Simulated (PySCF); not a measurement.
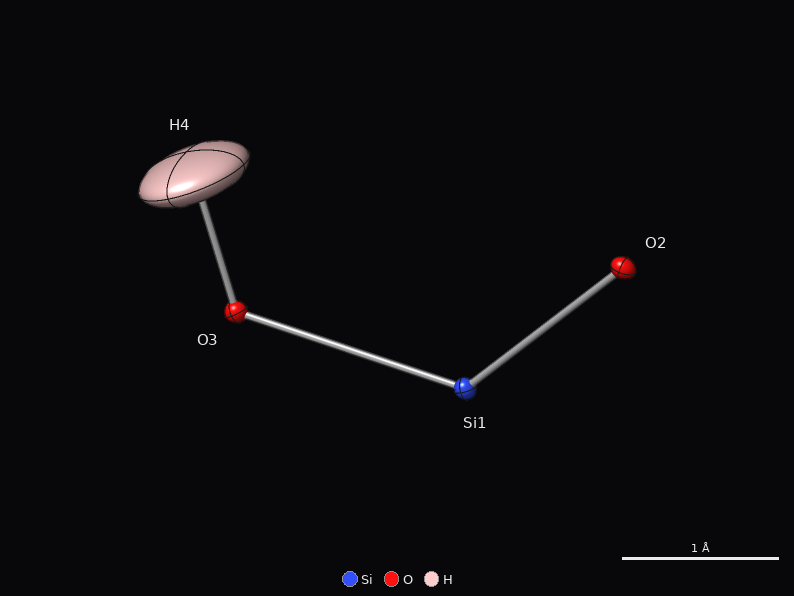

Displacement ellipsoids at the 50 % level, enlarged 1.5 times, from the internal vibrations of the free molecule (harmonic, no overall translation or rotation; no half-axis is drawn under 0.075 Å). State: neutral, doublet. Vibrations computed with UKS-based PBE0, Si def2-TZVP, O def2-TZVP, H def2-TZVP; non-relativistic; density fitting (PySCF 2.14.0). Temperature: 0 K (zero-point motion alone).

Give the displacement parameters, one line for each set of equivalent atoms.

| atom | U_eq (Å²) | rms amplitudes (Å) |
| --- | --- | --- |
| Si1 | 0.00038 | 0.009, 0.016, 0.028 |
| O2 | 0.00066 | 0.008, 0.023, 0.037 |
| O3 | 0.00070 | 0.019, 0.022, 0.035 |
| H4 | 0.0210 | 0.068, 0.159, 0.182 |

The PySCF run behind this (4 atoms in its input) took 40 s of wall time on 4 threads of Arm Neoverse V1. The host was shared with other jobs, which can slow a run.
